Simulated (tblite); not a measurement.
Run report: BSiNH$_{5}$F, energy and gradient calculation

System: BSiNH$_{5}$F, SMILES NB(F)[SiH3].
Method: GFN2-xTB, U-SCC (tblite 0.8.0).

A bond length was changed on purpose from its optimised value.

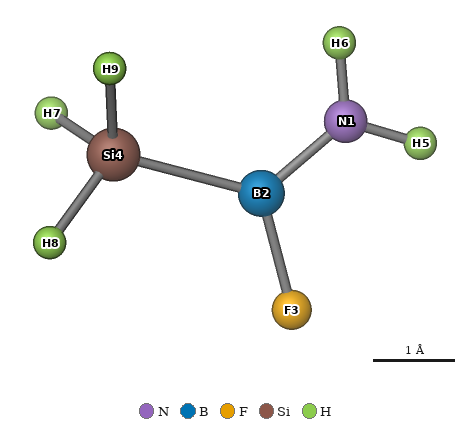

The structure as given in the input (ball-and-stick view, seen at a tilt; atoms are numbered from 1 in the order of the input).

Input (script.py):
```python
# GFN2-xTB energy and gradient
import json
import numpy as np
from tblite.interface import Calculator

symbols = ["N", "B", "F", "Si", "H", "H", "H", "H", "H"]
numbers = np.array([7, 5, 9, 14, 1, 1, 1, 1, 1])
positions = np.array([
    [0.313593, 1.542328, -0.478029],
    [0.490743, 0.182368, -0.266079],
    [1.833750, -0.378790, -0.795140],
    [-0.831157, -0.986342, 0.614241],
    [1.005513, 2.112848, -0.938319],
    [-0.500297, 2.058928, -0.197339],
    [-1.871137, -1.471752, -0.308329],
    [-0.268707, -2.186972, 1.243471],
    [-1.573967, -0.286942, 1.677681],
]) / 0.52917721

calculator = Calculator("GFN2-xTB", numbers, positions, charge=0, uhf=0)
calculator.set("verbosity", 0)
calculator.set("accuracy", 0.1)
calculator.add("spin-polarization", 1.0)
res = calculator.singlepoint()

print(f"Energy: {res.get('energy') * 627.5095:.8f} kcal/mol")
eps = np.atleast_2d(res.get("orbital-energies")) * 27.211386
occ = np.atleast_2d(res.get("orbital-occupations"))
filled = occ.sum(axis=0) if eps.shape[0] == 1 else occ[0]
homo = np.nonzero(filled > 0.5)[0].max()
print(f"HOMO {eps[0, homo]:.4f} eV")
if homo + 1 < eps.shape[1]:
    print(f"LUMO {eps[0, homo + 1]:.4f} eV, gap {eps[0, homo + 1] - eps[0, homo]:.4f} eV")
mu = res.get("dipole") * 2.541746
print(f"dipole: {np.linalg.norm(mu):.4f} D, components " + " ".join(f"{c:.4f}" for c in mu))
q = res.get("charges")
g = res.get("gradient")
print("atom     charge      dE/dx        dE/dy        dE/dz   (Eh/bohr)")
for i, s in enumerate(symbols):
    print(f"{s:<2}{i + 1:<3} {q[i]:9.4f} {g[i, 0]:12.7f} {g[i, 1]:12.7f} {g[i, 2]:12.7f}")
print(f"gradient norm {np.linalg.norm(g):.6f} Eh/bohr")
out = {k: np.asarray(res.get(k)).tolist() for k in ("energy", "gradient", "charges", "dipole", "orbital-energies", "orbital-occupations")}
out.update(symbols=symbols, positions=(positions * 0.529177210903).tolist())
json.dump(out, open("results.json", "w"))
```

Run on 1 thread of Intel Xeon @ 2.70GHz, 189 GiB of memory available, shared host.

Launched with:
```bash
python script.py
```

Output:
```
Energy: -8290.76872345 kcal/mol
HOMO -10.5075 eV
LUMO -6.5000 eV, gap 4.0076 eV
dipole: 3.7065 D, components -1.4081 3.4280 -0.0668
atom     charge      dE/dx        dE/dy        dE/dz   (Eh/bohr)
N 1     -0.3239   -0.0086739    0.0141285    0.0010278
B 2      0.3092   -0.0435719    0.0101769    0.0190435
F 3     -0.3898    0.0561949   -0.0262872   -0.0214894
Si4      0.3868   -0.0038113    0.0028017    0.0013468
H 5      0.1854   -0.0006013   -0.0001691    0.0003850
H 6      0.1732    0.0005895    0.0009679   -0.0005797
H 7     -0.1124   -0.0001669   -0.0005644    0.0001074
H 8     -0.1057    0.0004162   -0.0003199   -0.0002038
H 9     -0.1228   -0.0003754   -0.0007344    0.0003623
gradient norm 0.083541 Eh/bohr
```

Key numbers:

- outcome: converged
- total energy: −13.212180 hartree
- basis functions: 26
- largest force: 3.376 eV/Å
- HOMO: −10.51 eV
- LUMO: −6.50 eV
- dipole moment: 3.71 D
- peak memory: 0.066 GiB

Time and hardware: the tblite run behind this (9 atoms in its input) needed 0.16 s of wall time on one thread of Intel Xeon at 2.7 GHz. The machine was shared, so the time is rough.
